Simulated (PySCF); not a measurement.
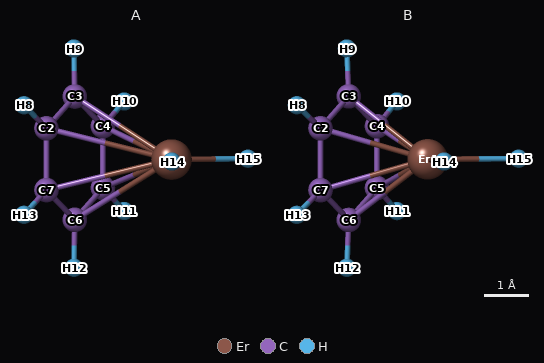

Two geometries of C$_{6}$H$_{8}$Er (charge +1), drawn at one scale. One is the start of a relaxation, the other its converged end. The picture is a ball-and-stick view, seen from a free direction.

All numbers below come from RKS B3LYP, Er lcecp-1-SVP with ECP57, C def2-SVP, H def2-SVP; non-relativistic Hamiltonian with scalar-relativistic core potentials; density fitting in PySCF 2.14.0. Settings: symmetry kept (Cs).

Question: Which geometry has the lower energy?

Answer: Structure A is the relaxed one. Er1 moves most after the best rigid fit: 0.43 Å. By element the largest moves are Er 0.43 Å, C 0.06 Å, H 0.04 Å. Among the contacts that change: Er1–C2 2.542 → 2.955 Å, Er1–H14 2.162 → 1.941 Å. Bond angles that change, for instance: Er1–C4–H10 126.3° → 119.2°, Er1–C3–H9 126.3° → 119.7°, Er1–C4–C3 73.9° → 76.0°. After 10 geometry steps the energy has fallen by 33.8 kcal/mol. The largest force component goes from 7.3 to 0.0052 eV/Å.

Time and hardware: the PySCF run behind this (15 atoms in its input) took 70 s of wall time on 4 threads of Arm Neoverse V1. The host was shared with other jobs, which can slow a run.
